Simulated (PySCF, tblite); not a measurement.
# C4H9GeNS: geometry, infrared bands and NMR shifts

Aim: predict the infrared bands and NMR shifts of C4H9GeNS (`[NH2][Ge@H]1[CH2]C=CS[CH2]1`).

The runs use tblite 0.8.0 and PySCF 2.14.0, with density-fitted response routines of our own; the level of theory stands in each step. All values are computed, except where a source is named. Atoms are numbered from 0 throughout.

### 1 Starting geometry

16 atoms, charge 0, multiplicity 1; geometry from: force field or distance geometry start.

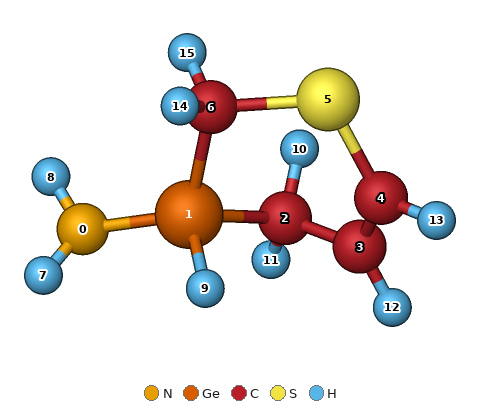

The starting geometry (nitrogen amber, germanium orange, carbon red, sulfur yellow, hydrogen blue), atoms numbered; sticks join atoms by distance.

### 2 Relaxing the molecule with GFN2-xTB

Job settings and geometry (Å):

```
{"job": {"kind": "relax", "xc": "GFN2-xTB", "basis": "xTB"}, "charge": 0, "multiplicity": 1}
N     -2.279400    -1.268700     0.150400
Ge    -0.759300    -0.325300     0.335200
C      0.730700    -0.904100    -0.820000
C      1.927400    -0.459200    -0.043400
C      2.040000     0.829200     0.238900
S      0.872200     2.066300    -0.278300
C     -0.854700     1.584400    -0.010300
H     -2.713400    -1.625400     1.031800
H     -2.935400    -1.013600    -0.591500
H     -0.280800    -0.442900     1.836800
H      0.706000    -0.249500    -1.742600
H      0.697800    -1.967900    -1.047400
H      2.647000    -1.209000     0.294500
H      2.934100     1.122400     0.805400
H     -1.351100     2.140800     0.807400
H     -1.388600     1.731400    -0.978400
```

Launch:

```console
$ OMP_NUM_THREADS=1 python probes_run.py task.json out
```

The driver reads the jobs from task.json and runs them one after another.

Log:

```text
step      E/eV     max force
  0    -576.26789    1.585
  1    -576.42053    0.888
  2    -576.50069    0.678
  3    -576.54143    0.653
  4    -576.58454    0.484
  5    -576.61900    0.541
  6    -576.64788    0.444
  7    -576.66730    0.326
  8    -576.68208    0.281
  9    -576.69378    0.238
 10    -576.70282    0.257
 11    -576.70925    0.228
 12    -576.71519    0.203
 13    -576.72110    0.240
 14    -576.72690    0.219
 15    -576.73172    0.219
 16    -576.73505    0.138
 17    -576.73795    0.148
 18    -576.74164    0.173
 19    -576.74586    0.240
 20    -576.74985    0.197
 21    -576.75341    0.212
 22    -576.75700    0.222
 23    -576.76145    0.230
 24    -576.76701    0.271
 25    -576.77219    0.176
 26    -576.77599    0.123
 27    -576.77934    0.133
 28    -576.78353    0.211
 29    -576.78865    0.230
 30    -576.79369    0.168
 31    -576.79794    0.149
 32    -576.80156    0.173
 33    -576.80546    0.244
 34    -576.80969    0.216
 35    -576.81306    0.143
 36    -576.81552    0.124
 37    -576.81778    0.164
 38    -576.82046    0.203
 39    -576.82329    0.169
 40    -576.82496    0.217
 41    -576.82732    0.109
 42    -576.82918    0.118
 43    -576.83160    0.141
 44    -576.83352    0.110
 45    -576.83503    0.084
 46    -576.83631    0.089
 47    -576.83766    0.074
 48    -576.83893    0.092
 49    -576.84020    0.091
 50    -576.84142    0.095
 51    -576.84267    0.098
 52    -576.84401    0.096
 53    -576.84566    0.106
 54    -576.84751    0.115
 55    -576.84948    0.120
 56    -576.85111    0.105
 57    -576.85268    0.105
 58    -576.85410    0.103
 59    -576.85628    0.112
 60    -576.85828    0.151
 61    -576.86012    0.128
 62    -576.86146    0.103
 63    -576.86281    0.093
 64    -576.86401    0.094
 65    -576.86547    0.090
 66    -576.86666    0.082
 67    -576.86804    0.088
 68    -576.86962    0.096
 69    -576.87139    0.098
 70    -576.87292    0.191
 71    -576.87411    0.184
 72    -576.87653    0.113
 73    -576.87883    0.136
 74    -576.88086    0.094
 75    -576.88279    0.082
 76    -576.88495    0.144
 77    -576.88735    0.123
 78    -576.88909    0.103
 79    -576.89015    0.150
 80    -576.89170    0.097
 81    -576.89355    0.107
 82    -576.89642    0.110
 83    -576.89985    0.127
 84    -576.90271    0.113
 85    -576.90476    0.120
 86    -576.90642    0.087
 87    -576.90797    0.086
 88    -576.91003    0.091
 89    -576.91154    0.092
 90    -576.91258    0.092
 91    -576.91319    0.074
 92    -576.91385    0.076
 93    -576.91506    0.079
 94    -576.91596    0.054
 95    -576.91643    0.039
 96    -576.91667    0.030
 97    -576.91682    0.029
 98    -576.91694    0.026
 99    -576.91709    0.033
100    -576.91726    0.033
101    -576.91742    0.028
102    -576.91754    0.028
103    -576.91764    0.028
104    -576.91774    0.022
105    -576.91784    0.020
106    -576.91790    0.020
107    -576.91796    0.018
108    -576.91804    0.026
109    -576.91818    0.034
110    -576.91839    0.036
111    -576.91858    0.028
112    -576.91870    0.023
113    -576.91879    0.030
114    -576.91892    0.036
115    -576.91910    0.038
116    -576.91932    0.033
117    -576.91952    0.035
118    -576.91968    0.025
119    -576.91981    0.025
120    -576.91989    0.021
121    -576.91991    0.009
```

Along the way: (not every step is listed)

| step | energy from step 0 (eV) | largest force (eV/Å) |
| --- | --- | --- |
| 0 | 0.0000 | 1.5850 |
| 1 | -0.1526 | 0.8878 |
| 2 | -0.2328 | 0.6783 |
| 3 | -0.2735 | 0.6529 |
| 4 | -0.3166 | 0.4836 |
| 5 | -0.3511 | 0.5414 |
| 6 | -0.3800 | 0.4442 |
| 7 | -0.3994 | 0.3263 |
| 8 | -0.4142 | 0.2809 |
| 18 | -0.4737 | 0.1729 |
| 28 | -0.5156 | 0.2109 |
| 38 | -0.5526 | 0.2026 |
| 48 | -0.5710 | 0.0924 |
| 58 | -0.5862 | 0.1028 |
| 68 | -0.6017 | 0.0963 |
| 78 | -0.6212 | 0.1033 |
| 88 | -0.6421 | 0.0908 |
| 98 | -0.6490 | 0.0255 |
| 108 | -0.6502 | 0.0257 |
| 116 | -0.6514 | 0.0334 |
| 117 | -0.6516 | 0.0354 |
| 118 | -0.6518 | 0.0245 |
| 119 | -0.6519 | 0.0247 |
| 120 | -0.6520 | 0.0211 |
| 121 | -0.6520 | 0.0093 |

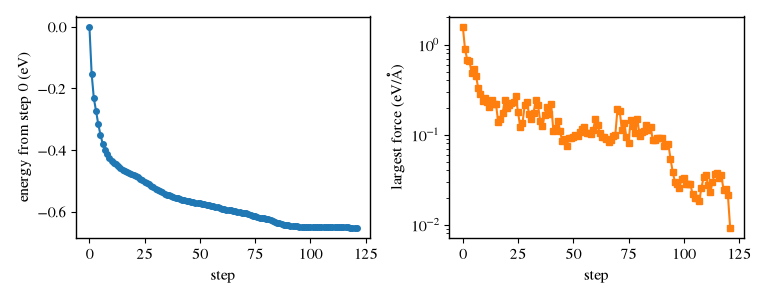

Energy and largest force along the relaxation.

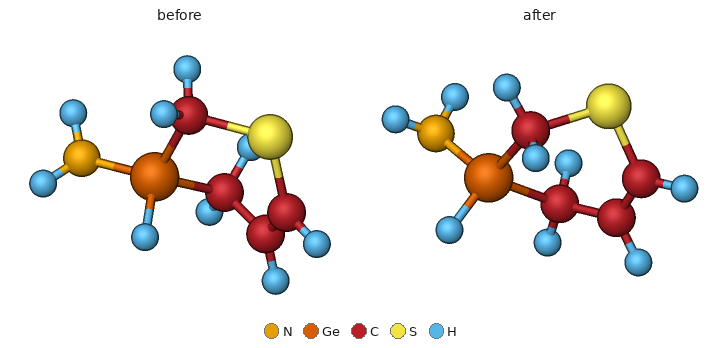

Before and after, at one scale.

Distances of close pairs at the start and the end, largest changes first:

```csv
bond,before (Å),after (Å),change (Å)
Ge1–H9,1.580,1.516,-0.065
Ge1–C6,1.943,2.003,+0.060
C2–H10,1.132,1.095,-0.037
N0–H7,1.045,1.010,-0.036
C6–H15,1.115,1.088,-0.028
Ge1–C2,1.972,1.993,+0.021
C4–H13,1.098,1.079,-0.020
C6–H14,1.107,1.087,-0.020
```

The end geometry stands in the next job.

### 3 Harmonic vibrations with GFN2-xTB

Job settings and geometry (Å):

```
{"job": {"kind": "ir", "xc": "GFN2-xTB", "basis": "xTB"}, "charge": 0, "multiplicity": 1}
N     -2.299444    -1.188416    -0.311703
Ge    -0.863037    -0.505532     0.569058
C      0.760404    -1.136142    -0.400414
C      1.933356    -0.260433    -0.149696
C      1.929989     1.056129    -0.323333
S      0.506088     1.984742    -0.794949
C     -0.662383     1.486639     0.520093
H     -3.209276    -1.018685     0.091579
H     -2.348903    -0.983193    -1.300581
H     -1.011116    -0.987206     1.998719
H      0.484202    -1.072411    -1.457937
H      0.991142    -2.175690    -0.179012
H      2.842357    -0.733255     0.199559
H      2.816215     1.659440    -0.205189
H     -0.286211     1.886512     1.458288
H     -1.590981     1.996443     0.274107
```

Log:

```text
mode    cm-1     km/mol
  1      48.6      3.14
  2     118.7      5.68
  3     164.6      3.29
  4     181.4      2.34
  5     198.2     36.84
  6     211.2      1.95
  7     278.0      2.78
  8     398.4      1.88
  9     508.0    109.19
 10     520.7      1.69
 11     533.5    112.28
 12     568.7     62.40
 13     600.2     46.13
 14     630.8    104.15
 15     663.4     53.01
 16     686.5     55.02
 17     714.1     34.56
 18     729.8     59.88
 19     759.6     27.54
 20     783.2      7.61
 21     798.8    118.17
 22     861.0      4.82
 23    1021.2      6.46
 24    1040.1      9.82
 25    1111.0      5.41
 26    1123.8      9.36
 27    1164.3     23.53
 28    1211.2      9.64
 29    1292.2     27.18
 30    1414.2      0.23
 31    1431.0      4.73
 32    1488.3     31.13
 33    1644.7     18.29
 34    1887.1    517.21
 35    2913.1     17.58
 36    2986.4     14.06
 37    2999.9      9.99
 38    3002.5     22.63
 39    3039.8     37.38
 40    3078.4     28.09
 41    3417.4      4.73
 42    3450.1      0.60
```

The strongest bands and the atoms that carry them (share of the mass-weighted mode):

```csv
cm⁻¹,km/mol,atoms
508,109.2,"N0 24 %, H9 22 %, C6 16 %, H8 15 %"
534,112.3,"C6 23 %, N0 15 %, H9 15 %, H8 13 %"
569,62.4,"C2 26 %, H9 21 %, Ge1 13 %"
631,104.2,"H9 49 %, C6 10 %"
686,55.0,"C6 48 %, H15 14 %, S5 12 %, H14 10 %"
730,59.9,"C6 24 %, S5 15 %, C4 11 %"
799,118.2,"H8 34 %, H7 28 %, H9 18 %, N0 12 %"
1887,517.2,H9 98 %
```

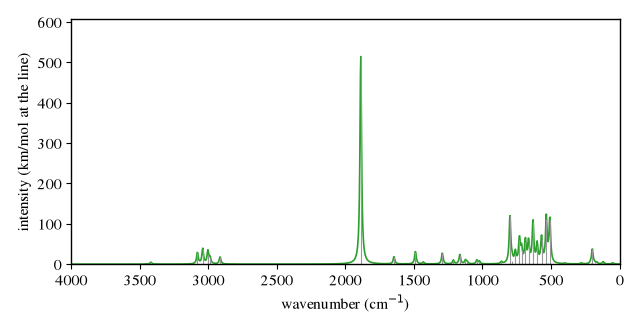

The infrared spectrum from these modes, unscaled. Lines are broadened to a width of 14 cm⁻¹ (Lorentzian).

### 4 Shielding tensors: PBE0/pcSseg-1

Same as in step 3 but for these lines:

```diff
@@ -1,2 +1,2 @@
-{"job": {"kind": "ir", "xc": "GFN2-xTB", "basis": "xTB"}, "charge": 0, "multiplicity": 1}
+{"job": {"kind": "nmr", "xc": "PBE0", "basis": "pcSseg-1"}, "charge": 0, "multiplicity": 1}
 N     -2.299444    -1.188416    -0.311703
```

With the program's defaults for keys left out, this is: GIAO PBE0/pcSseg-1 NMR shielding, non-relativistic, gas phase.

Log:

```text
coarse grid: 61824 points
cycle   1  E = -2686.7696759662  dE =  1.259e-01  |g| = 9.683e-01  |ddm| = 3.882e+00
cycle   2  E = -2686.7166218171  dE =  5.305e-02  |g| = 1.067e+00  |ddm| = 1.184e+00
cycle   3  E = -2686.8627422356  dE = -1.461e-01  |g| = 1.264e-01  |ddm| = 7.660e-01
cycle   4  E = -2686.8654816219  dE = -2.739e-03  |g| = 5.775e-02  |ddm| = 1.497e-01
cycle   5  E = -2686.8661507645  dE = -6.691e-04  |g| = 8.801e-03  |ddm| = 5.373e-02
cycle   6  E = -2686.8661679865  dE = -1.722e-05  |g| = 3.203e-03  |ddm| = 1.123e-02
cycle   7  E = -2686.8661701230  dE = -2.136e-06  |g| = 1.086e-03  |ddm| = 3.373e-03
final grid: 128960 points
cycle   8  E = -2686.8661896489  dE =  5.485e-07  |g| = 1.853e-03  |ddm| = 3.037e-03
cycle   9  E = -2686.8661876433  dE =  2.006e-06  |g| = 3.338e-03  |ddm| = 4.502e-03
cycle  10  E = -2686.8661905280  dE = -2.885e-06  |g| = 1.382e-04  |ddm| = 2.907e-03
cycle  11  E = -2686.8661905319  dE = -3.950e-09  |g| = 2.386e-05  |ddm| = 1.442e-04
cycle  12  E = -2686.8661905320  dE = -8.049e-11  |g| = 4.614e-06  |ddm| = 2.223e-05
converged SCF energy = -2686.8661905320

GIAO shielding tensors (ppm)
atom      isotropic    diamagn.    paramagn.     s11        s22        s33       span
  0 N      261.598     318.210     -56.612    229.644    264.700    290.450     60.806
  1 Ge    1315.905    2754.594   -1438.689   1179.133   1380.436   1388.147    209.014
  2 C      168.804     250.602     -81.798    145.958    176.003    184.452     38.494
  3 C       45.924     253.467    -207.543    -73.730     50.457    161.044    234.774
  4 C       51.629     257.237    -205.608    -53.759     61.646    147.000    200.759
  5 S      526.266    1056.121    -529.854    380.143    478.837    719.818    339.675
  6 C      164.277     253.571     -89.295    151.138    159.816    181.877     30.739
  7 H       31.841      30.101       1.740     23.411     26.512     45.598     22.187
  8 H       31.405      31.896      -0.491     23.037     28.623     42.555     19.518
  9 H       26.701      28.835      -2.133     19.936     21.215     38.953     19.017
 10 H       29.978      30.330      -0.352     25.517     27.453     36.964     11.446
 11 H       29.477      30.057      -0.580     24.432     27.584     36.414     11.982
 12 H       25.102      29.621      -4.519     21.985     26.375     26.945      4.960
 13 H       25.198      29.959      -4.761     20.701     26.360     28.531      7.830
 14 H       30.064      30.936      -0.872     23.003     28.241     38.947     15.944
 15 H       30.303      31.186      -0.883     25.293     28.469     37.148     11.855
```

It took 35 s on 1 thread of Arm Neoverse V2, shared host; peak memory 1 GiB.

Shifts follow as δ = σ(reference) − σ, with reference shieldings (ppm) from runs at the same level and on the same kind of geometry: 1H TMS 31.72, 13C TMS 186.9, 15N NH3 267.7, 33S CS2 504, 73Ge GeMe4 1331. The references are single molecules in the gas phase, so shifts against H2O, NH3, PH3, H3PO4 or CFCl3 are not on the usual liquid scales and can be off by tens of ppm. Atoms listed in one row are averaged.

```
 atoms                                                     environment  σ (ppm)  δ (ppm)
    C3                                                       alkene CH     45.9    141.0
    C4                                                       alkene CH     51.6    135.3
    C6                                      sp3 CH2 bonded to Ge and S    164.3     22.6
    C2                                    allylic sp3 CH2 bonded to Ge    168.8     18.1
   H12                                        hydrogen on an alkene CH    25.10     6.62
   H13                                        hydrogen on an alkene CH    25.20     6.52
    H9  hydrogen on a germanium bonded to 2 C, N, in a 6-membered ring    26.70     5.02
   H11                     hydrogen on an allylic sp3 CH2 bonded to Ge    29.48     2.24
   H10                     hydrogen on an allylic sp3 CH2 bonded to Ge    29.98     1.74
   H14                       hydrogen on an sp3 CH2 bonded to Ge and S    30.06     1.65
   H15                       hydrogen on an sp3 CH2 bonded to Ge and S    30.30     1.41
H7, H8                             hydrogen on a nitrogen bonded to Ge    31.62     0.09
    N0                                      nitrogen bonded to Ge, 2 H    261.6      6.1
   Ge1             germanium bonded to 2 C, N, H, in a 6-membered ring     1316       15
    S5                                                  sulfide sulfur      526      -23
```

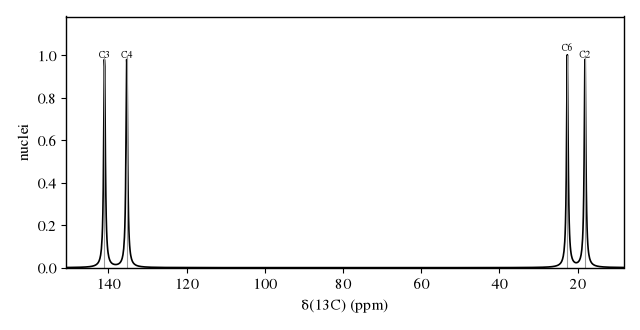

13C lines at the computed shifts, without couplings. Lines are broadened to a width of 0.49 ppm (Lorentzian).

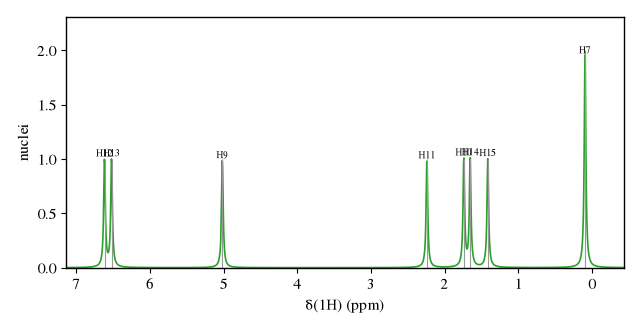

1H lines at the computed shifts, without couplings. Lines are broadened to a width of 0.03 ppm (Lorentzian).

Charges from the same density, by scheme (e):

```
atoms  Mulliken    IAO  Hirshfeld  ESP fit
   N0     -0.67  -0.80      -0.33    -1.07
  Ge1      0.80   0.90       0.41     0.68
   C2     -0.44  -0.52      -0.15    -0.12
   C3     -0.12  -0.14      -0.05    -0.34
   C4     -0.25  -0.30      -0.08     0.01
   S5      0.02   0.11      -0.01    -0.17
   C6     -0.58  -0.62      -0.17    -0.53
```

IAO charges:

N0 -0.80; Ge1 0.90; C2 -0.52; C3 -0.14; C4 -0.30; S5 0.11; C6 -0.62; H7 0.26; H8 0.25; H9 -0.11; H10 0.16; H11 0.16; H12 0.15; H13 0.16; H14 0.16; H15 0.17

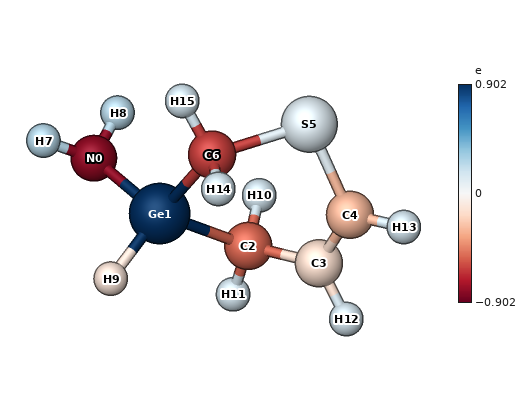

IAO charges, as colours on the atoms.

Mayer bond orders: N0–Ge1 0.98, Ge1–C2 0.93, C2–C3 1.04, C3–C4 1.84, C4–S5 1.06, S5–C6 0.96, C6–Ge1 0.83.

Ring of atoms Ge1, C2, C3, C4, S5, C6: NICS(0) -3.0, NICS(1) -3.8, NICS(1)zz -0.1 ppm (means of both faces; NICS(1) differs between them: -4.9 and -2.6).

The two faces differ (NICS(1)zz 3.1 and -3.4 ppm).

### 5 Results

| quantity | value |
| --- | --- |
| strongest single infrared mode (GFN2-xTB) | 1887 cm⁻¹, 517 km/mol |
| zero-point energy (GFN2-xTB) | 73.9 kcal/mol |
| 13C shifts against TMS (PBE0/pcSseg-1) | 141.0, 135.3, 22.6, 18.1 ppm |
| 1H shifts against TMS (PBE0/pcSseg-1, means over atoms taken as alike) | 6.62, 6.52, 5.02, 2.24, 1.74, 1.65, 1.41, 0.09 ppm |
| 15N shifts against NH3 (PBE0/pcSseg-1) | 6.1 ppm |
| 73Ge shifts against GeMe4 (PBE0/pcSseg-1) | 15 ppm |
| 33S shifts against CS2 (PBE0/pcSseg-1) | -23 ppm |

Over 121 steps the energy fell by 0.652 eV; of the close pairs, Ge1–H9 changed most, 1.580 to 1.516 Å. All 42 modes are real, so the xTB geometry is a minimum. The strongest single mode, at 1887 cm⁻¹, moves mainly H9. GFN2-xTB is a fitted tight-binding method: band positions and strengths are rough. Its intensities can rank the bands wrongly. At PBE0/pcSseg-1: The widest tensor belongs to S5: span 340 ppm, with a paramagnetic part of -530 ppm. Spin-orbit coupling is left out, which matters for shieldings and couplings at and beside the heavy atoms.
